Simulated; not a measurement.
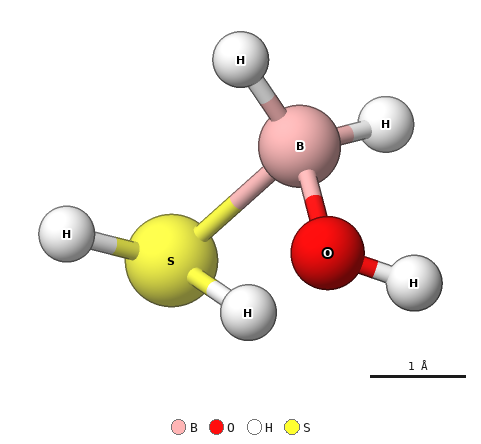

**Figure 1.** The starting structure (ball-and-stick view, seen at a tilt). Bond lengths as drawn: B–H 1.20 to 1.21 Å, B–O 1.53 Å, B–S 2.10 Å, H–O 0.97 Å and H–S 1.35 to 1.58 Å.

## BH5SO: molecular dynamics (part 1 of 5)

- system: BH5SO
- method: RKS B3LYP-D4/def2-SVP

It belongs to a series of runs on one base structure; here: dynamics from the highest image of the converged band.

### Log
```
Engine: dft, x86_64-unknown-linux-gnu
Functional definition: B3LYP
  parameter a0 = 0.2
  parameter ax = 0.72
  parameter ac = 0.81
  exchange = (1 - a0 - ax)*slater_x + ax*b88_x + a0*exact_x
  correlation = (1 - ac)*vwn_rpa_c + ac*lyp_c
757 factors; integrals over basis functions are off by at most 3.4e-4 eV
mean field evaluation 1: about -13631.2723 eV, gradient 4.4e1 eV
mean field evaluation 2: about -13624.1794 eV, gradient 7.5e1 eV
mean field evaluation 4: about -13635.2030 eV, gradient 2.2e0 eV
mean field evaluation 8: about -13635.2420 eV, gradient 1.6e-1 eV
mean field evaluation 16: about -13635.2420 eV, gradient 1.3e-5 eV
mean field -13635.24203225 eV, -501.0859023861 hartree, gradient 1.3e-5 eV, S^2 0.000000; 0 other end points of the search recorded, 0 dependent functions left out
the calculation of the forces begins
reference -13635.24224090 eV, -501.0859100538 hartree; 17, 17 occupied and 54, 54 virtual orbitals, 757 factors
md step     0: t =     0.00 fs  T =   100.0 K  F+E_penalty+E_count = -13635.43678913 eV  E_kin = 0.077556 eV  conserved = -13635.35923313 eV  (26 SCF iters)
these checks for a lower state are left out or cut short: starts, cluster_reference, orbital_swaps, neighbouring_geometries, increment
757 factors; integrals over basis functions are off by at most 3.4e-4 eV
mean field -13635.24020703 eV, -501.0858353106 hartree, gradient 2.1e-5 eV, S^2 0.000000; 0 other end points of the search recorded, 0 dependent functions left out
the calculation of the forces begins
reference -13635.24041517 eV, -501.0858429596 hartree; 17, 17 occupied and 54, 54 virtual orbitals, 757 factors
md step     1: t =     0.50 fs  T =    97.8 K  F+E_penalty+E_count = -13635.43504759 eV  E_kin = 0.075863 eV  conserved = -13635.35918437 eV  (30 SCF iters)
[... from here on the SCF iterations and repeated set-up lines of each step are left out, up to the last step ...]
md step     2: t =     1.00 fs  T =    91.9 K  F+E_penalty+E_count = -13635.43030781 eV  E_kin = 0.071245 eV  conserved = -13635.35906250 eV  (30 SCF iters)
md step     3: t =     1.50 fs  T =    84.5 K  F+E_penalty+E_count = -13635.42443981 eV  E_kin = 0.065514 eV  conserved = -13635.35892608 eV  (30 SCF iters)
md step     4: t =     2.00 fs  T =    78.2 K  F+E_penalty+E_count = -13635.41953076 eV  E_kin = 0.060685 eV  conserved = -13635.35884606 eV  (30 SCF iters)
md step     5: t =     2.50 fs  T =    74.7 K  F+E_penalty+E_count = -13635.41681450 eV  E_kin = 0.057955 eV  conserved = -13635.35885982 eV  (30 SCF iters)
md step     6: t =     3.00 fs  T =    73.7 K  F+E_penalty+E_count = -13635.41610545 eV  E_kin = 0.057159 eV  conserved = -13635.35894693 eV  (30 SCF iters)
md step     7: t =     3.50 fs  T =    73.6 K  F+E_penalty+E_count = -13635.41609761 eV  E_kin = 0.057051 eV  conserved = -13635.35904694 eV  (30 SCF iters)
md step     8: t =     4.00 fs  T =    72.4 K  F+E_penalty+E_count = -13635.41526878 eV  E_kin = 0.056166 eV  conserved = -13635.35910262 eV  (30 SCF iters)
md step     9: t =     4.50 fs  T =    69.2 K  F+E_penalty+E_count = -13635.41275541 eV  E_kin = 0.053664 eV  conserved = -13635.35909181 eV  (30 SCF iters)
md step    10: t =     5.00 fs  T =    64.1 K  F+E_penalty+E_count = -13635.40871281 eV  E_kin = 0.049683 eV  conserved = -13635.35902950 eV  (30 SCF iters)
md step    11: t =     5.50 fs  T =    58.2 K  F+E_penalty+E_count = -13635.40410187 eV  E_kin = 0.045151 eV  conserved = -13635.35895100 eV  (30 SCF iters)
md step    12: t =     6.00 fs  T =    53.2 K  F+E_penalty+E_count = -13635.40014959 eV  E_kin = 0.041258 eV  conserved = -13635.35889160 eV  (24 SCF iters)
md step    13: t =     6.50 fs  T =    50.2 K  F+E_penalty+E_count = -13635.39779242 eV  E_kin = 0.038918 eV  conserved = -13635.35887394 eV  (24 SCF iters)
md step    14: t =     7.00 fs  T =    49.5 K  F+E_penalty+E_count = -13635.39731245 eV  E_kin = 0.038410 eV  conserved = -13635.35890276 eV  (24 SCF iters)
md step    15: t =     7.50 fs  T =    50.7 K  F+E_penalty+E_count = -13635.39826063 eV  E_kin = 0.039296 eV  conserved = -13635.35896439 eV  (30 SCF iters)
md step    16: t =     8.00 fs  T =    52.4 K  F+E_penalty+E_count = -13635.39967932 eV  E_kin = 0.040650 eV  conserved = -13635.35902980 eV  (30 SCF iters)
md step    17: t =     8.50 fs  T =    53.5 K  F+E_penalty+E_count = -13635.40056986 eV  E_kin = 0.041508 eV  conserved = -13635.35906175 eV  (30 SCF iters)
md step    18: t =     9.00 fs  T =    53.4 K  F+E_penalty+E_count = -13635.40046869 eV  E_kin = 0.041436 eV  conserved = -13635.35903260 eV  (26 SCF iters)
md step    19: t =     9.50 fs  T =    52.8 K  F+E_penalty+E_count = -13635.39987325 eV  E_kin = 0.040932 eV  conserved = -13635.35894121 eV  (30 SCF iters)
md step    20: t =    10.00 fs  T =    53.4 K  F+E_penalty+E_count = -13635.40023095 eV  E_kin = 0.041405 eV  conserved = -13635.35882567 eV  (30 SCF iters)
md step    21: t =    10.50 fs  T =    57.5 K  F+E_penalty+E_count = -13635.40334009 eV  E_kin = 0.044592 eV  conserved = -13635.35874805 eV  (30 SCF iters)
md step    22: t =    11.00 fs  T =    66.6 K  F+E_penalty+E_count = -13635.41040150 eV  E_kin = 0.051645 eV  conserved = -13635.35875601 eV  (30 SCF iters)
md step    23: t =    11.50 fs  T =    80.5 K  F+E_penalty+E_count = -13635.42130508 eV  E_kin = 0.062459 eV  conserved = -13635.35884598 eV  (30 SCF iters)
md step    24: t =    12.00 fs  T =    97.6 K  F+E_penalty+E_count = -13635.43468452 eV  E_kin = 0.075720 eV  conserved = -13635.35896463 eV  (29 SCF iters)
md step    25: t =    12.50 fs  T =   115.6 K  F+E_penalty+E_count = -13635.44873526 eV  E_kin = 0.089691 eV  conserved = -13635.35904388 eV  (29 SCF iters)
md step    26: t =    13.00 fs  T =   133.1 K  F+E_penalty+E_count = -13635.46225345 eV  E_kin = 0.103208 eV  conserved = -13635.35904559 eV  (29 SCF iters)
md step    27: t =    13.50 fs  T =   149.9 K  F+E_penalty+E_count = -13635.47524599 eV  E_kin = 0.116267 eV  conserved = -13635.35897912 eV  (29 SCF iters)
md step    28: t =    14.00 fs  T =   167.5 K  F+E_penalty+E_count = -13635.48882686 eV  E_kin = 0.129937 eV  conserved = -13635.35888948 eV  (29 SCF iters, 3 dispersion substeps)
md step    29: t =    14.50 fs  T =   187.9 K  F+E_penalty+E_count = -13635.50454511 eV  E_kin = 0.145709 eV  conserved = -13635.35883579 eV  (29 SCF iters, 3 dispersion substeps)
md step    30: t =    15.00 fs  T =   212.3 K  F+E_penalty+E_count = -13635.52349200 eV  E_kin = 0.164625 eV  conserved = -13635.35886741 eV  (29 SCF iters, 3 dispersion substeps)
md step    31: t =    15.50 fs  T =   240.5 K  F+E_penalty+E_count = -13635.54555105 eV  E_kin = 0.186545 eV  conserved = -13635.35900595 eV  (29 SCF iters, 3 dispersion substeps)
md step    32: t =    16.00 fs  T =   270.6 K  F+E_penalty+E_count = -13635.56908299 eV  E_kin = 0.209854 eV  conserved = -13635.35922938 eV  (29 SCF iters, 3 dispersion substeps)
md step    33: t =    16.50 fs  T =   298.9 K  F+E_penalty+E_count = -13635.59128315 eV  E_kin = 0.231821 eV  conserved = -13635.35946176 eV  (29 SCF iters, 3 dispersion substeps)
md step    34: t =    17.00 fs  T =   322.0 K  F+E_penalty+E_count = -13635.60933260 eV  E_kin = 0.249749 eV  conserved = -13635.35958402 eV  (29 SCF iters, 3 dispersion substeps)
md step    35: t =    17.50 fs  T =   338.6 K  F+E_penalty+E_count = -13635.62212684 eV  E_kin = 0.262638 eV  conserved = -13635.35948848 eV  (29 SCF iters, 3 dispersion substeps)
md step    36: t =    18.00 fs  T =   351.4 K  F+E_penalty+E_count = -13635.63173984 eV  E_kin = 0.272567 eV  conserved = -13635.35917277 eV  (25 SCF iters, 3 dispersion substeps)
md step    37: t =    18.50 fs  T =   366.8 K  F+E_penalty+E_count = -13635.64327394 eV  E_kin = 0.284466 eV  conserved = -13635.35880801 eV  (29 SCF iters, 3 dispersion substeps)
md step    38: t =    19.00 fs  T =   391.4 K  F+E_penalty+E_count = -13635.66225553 eV  E_kin = 0.303589 eV  conserved = -13635.35866653 eV  (29 SCF iters, 3 dispersion substeps)
md step    39: t =    19.50 fs  T =   427.8 K  F+E_penalty+E_count = -13635.69071286 eV  E_kin = 0.331798 eV  conserved = -13635.35891454 eV  (29 SCF iters, 3 dispersion substeps)
md step    40: t =    20.00 fs  T =   471.2 K  F+E_penalty+E_count = -13635.72487091 eV  E_kin = 0.365413 eV  conserved = -13635.35945767 eV  (29 SCF iters, 3 dispersion substeps)
md step    41: t =    20.50 fs  T =   511.3 K  F+E_penalty+E_count = -13635.75657365 eV  E_kin = 0.396561 eV  conserved = -13635.36001232 eV  (29 SCF iters, 3 dispersion substeps)
md step    42: t =    21.00 fs  T =   537.8 K  F+E_penalty+E_count = -13635.77744824 eV  E_kin = 0.417133 eV  conserved = -13635.36031574 eV  (28 SCF iters, 3 dispersion substeps)
md step    43: t =    21.50 fs  T =   544.9 K  F+E_penalty+E_count = -13635.78284314 eV  E_kin = 0.422573 eV  conserved = -13635.36027041 eV  (29 SCF iters, 3 dispersion substeps)
md step    44: t =    22.00 fs  T =   533.1 K  F+E_penalty+E_count = -13635.77341492 eV  E_kin = 0.413477 eV  conserved = -13635.35993834 eV  (29 SCF iters, 3 dispersion substeps)
md step    45: t =    22.50 fs  T =   509.1 K  F+E_penalty+E_count = -13635.75429880 eV  E_kin = 0.394838 eV  conserved = -13635.35946099 eV  (29 SCF iters, 3 dispersion substeps)
md step    46: t =    23.00 fs  T =   482.2 K  F+E_penalty+E_count = -13635.73298336 eV  E_kin = 0.373999 eV  conserved = -13635.35898441 eV  (29 SCF iters, 3 dispersion substeps)
md step    47: t =    23.50 fs  T =   462.1 K  F+E_penalty+E_count = -13635.71701696 eV  E_kin = 0.358394 eV  conserved = -13635.35862340 eV  (29 SCF iters, 3 dispersion substeps)
md step    48: t =    24.00 fs  T =   456.0 K  F+E_penalty+E_count = -13635.71214587 eV  E_kin = 0.353691 eV  conserved = -13635.35845515 eV  (29 SCF iters, 3 dispersion substeps)
md step    49: t =    24.50 fs  T =   467.4 K  F+E_penalty+E_count = -13635.72102984 eV  E_kin = 0.362502 eV  conserved = -13635.35852776 eV  (29 SCF iters, 3 dispersion substeps)
md step    50: t =    25.00 fs  T =   494.6 K  F+E_penalty+E_count = -13635.74247937 eV  E_kin = 0.383620 eV  conserved = -13635.35885900 eV  (29 SCF iters, 3 dispersion substeps)
md step    51: t =    25.50 fs  T =   531.0 K  F+E_penalty+E_count = -13635.77124434 eV  E_kin = 0.411824 eV  conserved = -13635.35942035 eV  (29 SCF iters, 3 dispersion substeps)
md step    52: t =    26.00 fs  T =   565.4 K  F+E_penalty+E_count = -13635.79862113 eV  E_kin = 0.438523 eV  conserved = -13635.36009818 eV  (28 SCF iters, 3 dispersion substeps)
md step    53: t =    26.50 fs  T =   585.1 K  F+E_penalty+E_count = -13635.81443462 eV  E_kin = 0.453781 eV  conserved = -13635.36065334 eV  (29 SCF iters, 3 dispersion substeps)
md step    54: t =    27.00 fs  T =   580.4 K  F+E_penalty+E_count = -13635.81089492 eV  E_kin = 0.450156 eV  conserved = -13635.36073888 eV  (25 SCF iters, 3 dispersion substeps)
md step    55: t =    27.50 fs  T =   551.5 K  F+E_penalty+E_count = -13635.78779026 eV  E_kin = 0.427700 eV  conserved = -13635.36009001 eV  (29 SCF iters, 3 dispersion substeps)
md step    56: t =    28.00 fs  T =   512.0 K  F+E_penalty+E_count = -13635.75599118 eV  E_kin = 0.397112 eV  conserved = -13635.35887898 eV  (29 SCF iters, 3 dispersion substeps)
md step    57: t =    28.50 fs  T =   485.3 K  F+E_penalty+E_count = -13635.73423611 eV  E_kin = 0.376363 eV  conserved = -13635.35787278 eV  (29 SCF iters, 3 dispersion substeps)
md step    58: t =    29.00 fs  T =   489.6 K  F+E_penalty+E_count = -13635.73760130 eV  E_kin = 0.379708 eV  conserved = -13635.35789350 eV  (29 SCF iters, 3 dispersion substeps)
md step    59: t =    29.50 fs  T =   524.5 K  F+E_penalty+E_count = -13635.76572681 eV  E_kin = 0.406774 eV  conserved = -13635.35895296 eV  (29 SCF iters, 3 dispersion substeps)
md step    60: t =    30.00 fs  T =   570.5 K  F+E_penalty+E_count = -13635.80268040 eV  E_kin = 0.442460 eV  conserved = -13635.36022067 eV  (29 SCF iters, 3 dispersion substeps)
md step    61: t =    30.50 fs  T =   603.4 K  F+E_penalty+E_count = -13635.82888111 eV  E_kin = 0.467995 eV  conserved = -13635.36088570 eV  (29 SCF iters, 3 dispersion substeps)
md step    62: t =    31.00 fs  T =   609.3 K  F+E_penalty+E_count = -13635.83326601 eV  E_kin = 0.472514 eV  conserved = -13635.36075243 eV  (29 SCF iters, 3 dispersion substeps)
md step    63: t =    31.50 fs  T =   588.9 K  F+E_penalty+E_count = -13635.81686836 eV  E_kin = 0.456765 eV  conserved = -13635.36010320 eV  (29 SCF iters, 3 dispersion substeps)
md step    64: t =    32.00 fs  T =   554.1 K  F+E_penalty+E_count = -13635.78906103 eV  E_kin = 0.429740 eV  conserved = -13635.35932097 eV  (29 SCF iters, 3 dispersion substeps)
md step    65: t =    32.50 fs  T =   519.7 K  F+E_penalty+E_count = -13635.76177643 eV  E_kin = 0.403095 eV  conserved = -13635.35868099 eV  (29 SCF iters, 3 dispersion substeps)
md step    66: t =    33.00 fs  T =   498.6 K  F+E_penalty+E_count = -13635.74504009 eV  E_kin = 0.386712 eV  conserved = -13635.35832849 eV  (29 SCF iters, 3 dispersion substeps)
md step    67: t =    33.50 fs  T =   497.9 K  F+E_penalty+E_count = -13635.74445352 eV  E_kin = 0.386131 eV  conserved = -13635.35832225 eV  (29 SCF iters, 3 dispersion substeps)
md step    68: t =    34.00 fs  T =   517.6 K  F+E_penalty+E_count = -13635.76011827 eV  E_kin = 0.401448 eV  conserved = -13635.35867018 eV  (29 SCF iters, 3 dispersion substeps)
md step    69: t =    34.50 fs  T =   550.8 K  F+E_penalty+E_count = -13635.78652954 eV  E_kin = 0.427204 eV  conserved = -13635.35932589 eV  (29 SCF iters, 3 dispersion substeps)
md step    70: t =    35.00 fs  T =   584.5 K  F+E_penalty+E_count = -13635.81348648 eV  E_kin = 0.453338 eV  conserved = -13635.36014844 eV  (29 SCF iters, 3 dispersion substeps)
md step    71: t =    35.50 fs  T =   603.1 K  F+E_penalty+E_count = -13635.82858736 eV  E_kin = 0.467739 eV  conserved = -13635.36084833 eV  (29 SCF iters, 3 dispersion substeps)
md step    72: t =    36.00 fs  T =   594.3 K  F+E_penalty+E_count = -13635.82195230 eV  E_kin = 0.460947 eV  conserved = -13635.36100562 eV  (26 SCF iters, 3 dispersion substeps)
md step    73: t =    36.50 fs  T =   557.4 K  F+E_penalty+E_count = -13635.79256515 eV  E_kin = 0.432266 eV  conserved = -13635.36029947 eV  (29 SCF iters, 3 dispersion substeps)
md step    74: t =    37.00 fs  T =   507.4 K  F+E_penalty+E_count = -13635.75250459 eV  E_kin = 0.393556 eV  conserved = -13635.35894908 eV  (29 SCF iters, 3 dispersion substeps)
md step    75: t =    37.50 fs  T =   470.6 K  F+E_penalty+E_count = -13635.72284864 eV  E_kin = 0.364970 eV  conserved = -13635.35787902 eV  (30 SCF iters, 3 dispersion substeps)
md step    76: t =    38.00 fs  T =   466.4 K  F+E_penalty+E_count = -13635.71975696 eV  E_kin = 0.361754 eV  conserved = -13635.35800278 eV  (30 SCF iters, 3 dispersion substeps)
md step    77: t =    38.50 fs  T =   492.8 K  F+E_penalty+E_count = -13635.74137730 eV  E_kin = 0.382165 eV  conserved = -13635.35921262 eV  (30 SCF iters, 3 dispersion substeps)
md step    78: t =    39.00 fs  T =   527.2 K  F+E_penalty+E_count = -13635.76938262 eV  E_kin = 0.408878 eV  conserved = -13635.36050459 eV  (29 SCF iters, 3 dispersion substeps)
md step    79: t =    39.50 fs  T =   544.6 K  F+E_penalty+E_count = -13635.78345445 eV  E_kin = 0.422406 eV  conserved = -13635.36104819 eV  (29 SCF iters, 3 dispersion substeps)
md step    80: t =    40.00 fs  T =   532.8 K  F+E_penalty+E_count = -13635.77396780 eV  E_kin = 0.413221 eV  conserved = -13635.36074719 eV  (29 SCF iters, 3 dispersion substeps)
md step    81: t =    40.50 fs  T =   495.5 K  F+E_penalty+E_count = -13635.74426672 eV  E_kin = 0.384295 eV  conserved = -13635.35997142 eV  (29 SCF iters, 3 dispersion substeps)
md step    82: t =    41.00 fs  T =   446.7 K  F+E_penalty+E_count = -13635.70558067 eV  E_kin = 0.346448 eV  conserved = -13635.35913265 eV  (29 SCF iters, 3 dispersion substeps)
md step    83: t =    41.50 fs  T =   402.6 K  F+E_penalty+E_count = -13635.67070701 eV  E_kin = 0.312209 eV  conserved = -13635.35849834 eV  (30 SCF iters, 3 dispersion substeps)
md step    84: t =    42.00 fs  T =   375.7 K  F+E_penalty+E_count = -13635.64958403 eV  E_kin = 0.291388 eV  conserved = -13635.35819597 eV  (30 SCF iters, 3 dispersion substeps)
md step    85: t =    42.50 fs  T =   372.3 K  F+E_penalty+E_count = -13635.64701726 eV  E_kin = 0.288750 eV  conserved = -13635.35826678 eV  (24 SCF iters, 3 dispersion substeps)
md step    86: t =    43.00 fs  T =   390.9 K  F+E_penalty+E_count = -13635.66188379 eV  E_kin = 0.303185 eV  conserved = -13635.35869903 eV  (30 SCF iters, 3 dispersion substeps)
md step    87: t =    43.50 fs  T =   422.8 K  F+E_penalty+E_count = -13635.68735246 eV  E_kin = 0.327933 eV  conserved = -13635.35941909 eV  (29 SCF iters, 3 dispersion substeps)
md step    88: t =    44.00 fs  T =   453.9 K  F+E_penalty+E_count = -13635.71224063 eV  E_kin = 0.351994 eV  conserved = -13635.36024711 eV  (29 SCF iters, 3 dispersion substeps)
md step    89: t =    44.50 fs  T =   468.4 K  F+E_penalty+E_count = -13635.72410991 eV  E_kin = 0.363257 eV  conserved = -13635.36085325 eV  (29 SCF iters, 3 dispersion substeps)
md step    90: t =    45.00 fs  T =   456.1 K  F+E_penalty+E_count = -13635.71455062 eV  E_kin = 0.353736 eV  conserved = -13635.36081506 eV  (26 SCF iters, 3 dispersion substeps)
md step    91: t =    45.50 fs  T =   419.8 K  F+E_penalty+E_count = -13635.68544536 eV  E_kin = 0.325544 eV  conserved = -13635.35990171 eV  (29 SCF iters, 3 dispersion substeps)
md step    92: t =    46.00 fs  T =   378.2 K  F+E_penalty+E_count = -13635.65177737 eV  E_kin = 0.293283 eV  conserved = -13635.35849457 eV  (29 SCF iters, 3 dispersion substeps)
md step    93: t =    46.50 fs  T =   358.0 K  F+E_penalty+E_count = -13635.63523234 eV  E_kin = 0.277645 eV  conserved = -13635.35758702 eV  (30 SCF iters, 3 dispersion substeps)
md step    94: t =    47.00 fs  T =   375.9 K  F+E_penalty+E_count = -13635.64945982 eV  E_kin = 0.291522 eV  conserved = -13635.35793752 eV  (30 SCF iters, 3 dispersion substeps)
md step    95: t =    47.50 fs  T =   425.5 K  F+E_penalty+E_count = -13635.68921880 eV  E_kin = 0.329983 eV  conserved = -13635.35923553 eV  (30 SCF iters, 3 dispersion substeps)
md step    96: t =    48.00 fs  T =   482.6 K  F+E_penalty+E_count = -13635.73477446 eV  E_kin = 0.374305 eV  conserved = -13635.36046952 eV  (29 SCF iters, 3 dispersion substeps)
md step    97: t =    48.50 fs  T =   523.0 K  F+E_penalty+E_count = -13635.76659486 eV  E_kin = 0.405656 eV  conserved = -13635.36093882 eV  (29 SCF iters, 3 dispersion substeps)
md step    98: t =    49.00 fs  T =   535.9 K  F+E_penalty+E_count = -13635.77622835 eV  E_kin = 0.415597 eV  conserved = -13635.36063161 eV  (29 SCF iters, 3 dispersion substeps)
md step    99: t =    49.50 fs  T =   525.2 K  F+E_penalty+E_count = -13635.76726383 eV  E_kin = 0.407353 eV  conserved = -13635.35991130 eV  (29 SCF iters, 3 dispersion substeps)
md step   100: t =    50.00 fs  T =   504.2 K  F+E_penalty+E_count = -13635.75021960 eV  E_kin = 0.391070 eV  conserved = -13635.35914954 eV  (30 SCF iters, 3 dispersion substeps)
md step   101: t =    50.50 fs  T =   487.6 K  F+E_penalty+E_count = -13635.73677751 eV  E_kin = 0.378193 eV  conserved = -13635.35858438 eV  (30 SCF iters, 3 dispersion substeps)
md step   102: t =    51.00 fs  T =   486.7 K  F+E_penalty+E_count = -13635.73581621 eV  E_kin = 0.377484 eV  conserved = -13635.35833245 eV  (30 SCF iters, 3 dispersion substeps)
md step   103: t =    51.50 fs  T =   506.6 K  F+E_penalty+E_count = -13635.75132616 eV  E_kin = 0.392888 eV  conserved = -13635.35843773 eV  (30 SCF iters, 3 dispersion substeps)
md step   104: t =    52.00 fs  T =   545.0 K  F+E_penalty+E_count = -13635.78160136 eV  E_kin = 0.422706 eV  conserved = -13635.35889488 eV  (30 SCF iters, 3 dispersion substeps)
md step   105: t =    52.50 fs  T =   592.8 K  F+E_penalty+E_count = -13635.81938159 eV  E_kin = 0.459749 eV  conserved = -13635.35963257 eV  (30 SCF iters, 3 dispersion substeps)
md step   106: t =    53.00 fs  T =   635.3 K  F+E_penalty+E_count = -13635.85318797 eV  E_kin = 0.492724 eV  conserved = -13635.36046377 eV  (29 SCF iters, 3 dispersion substeps)
md step   107: t =    53.50 fs  T =   656.9 K  F+E_penalty+E_count = -13635.87053726 eV  E_kin = 0.509495 eV  conserved = -13635.36104194 eV  (29 SCF iters, 3 dispersion substeps)
md step   108: t =    54.00 fs  T =   647.9 K  F+E_penalty+E_count = -13635.86344941 eV  E_kin = 0.502510 eV  conserved = -13635.36093916 eV  (25 SCF iters, 3 dispersion substeps)
md step   109: t =    54.50 fs  T =   612.2 K  F+E_penalty+E_count = -13635.83472686 eV  E_kin = 0.474761 eV  conserved = -13635.35996584 eV  (29 SCF iters, 3 dispersion substeps)
md step   110: t =    55.00 fs  T =   569.3 K  F+E_penalty+E_count = -13635.80008721 eV  E_kin = 0.441494 eV  conserved = -13635.35859273 eV  (29 SCF iters, 3 dispersion substeps)
md step   111: t =    55.50 fs  T =   545.0 K  F+E_penalty+E_count = -13635.78050858 eV  E_kin = 0.422660 eV  conserved = -13635.35784878 eV  (30 SCF iters, 3 dispersion substeps)
```

The B3LYP-D4/def2-SVP dynamics run behind this (8 atoms in its input) took 4.8 min on one thread of Intel Xeon Platinum 8488C (Sapphire Rapids), with a peak memory of 0.14 GiB. The command was `dft run input.yaml --threads 1 --pin off --max-ram 2048MiB --backend cpu --events-out ev --progress --plain --runs-dir out`. The host was shared, and the program was a development build.
